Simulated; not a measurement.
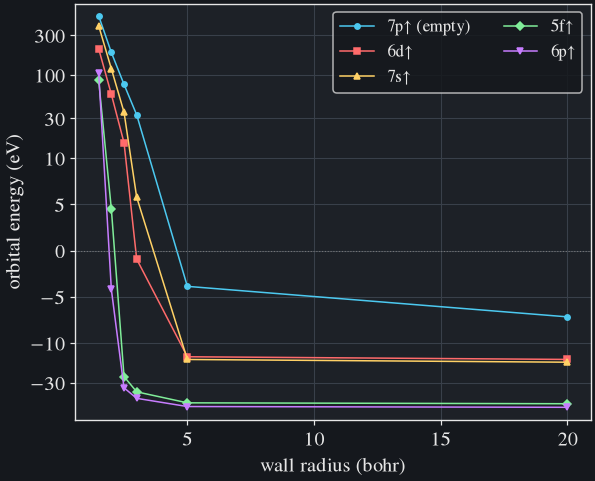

System: the Hs⁺ ion, configuration [Rn] 5f14 6d5 7s2 (high spin). It is put inside a hard spherical wall of varying radius. Method: scalar-relativistic Kohn-Sham, r2SCAN, spin-polarised, spherical densities, finite nucleus; computed with the in-house radial solver. The plot shows the outer orbital energies (spin up), on a scale that is linear within ±10 eV and logarithmic beyond.

Q: How do the levels move, and do any cross?

A: The levels rise as the wall closes in: 7p↑ goes from −7.18 eV at 20 bohr to 511.6 eV at 1.5 bohr and passes zero between 5 and 3 bohr. On compression 6d↑ drops below 7s↑ between 5 and 3 bohr and 5f↑ drops below 6p↑ between 2 and 1.5 bohr; in each crossing pair the level of higher l rises less. The fastest to rise is 7p↑ (by 518.8 eV), the slowest 5f↑ (by 139.4 eV): the wall presses hardest on the most extended orbitals.

Run times: 6 timed runs behind this took 0.32 to 0.37 s of wall time each (median 0.34 s), on one thread (processor not recorded).
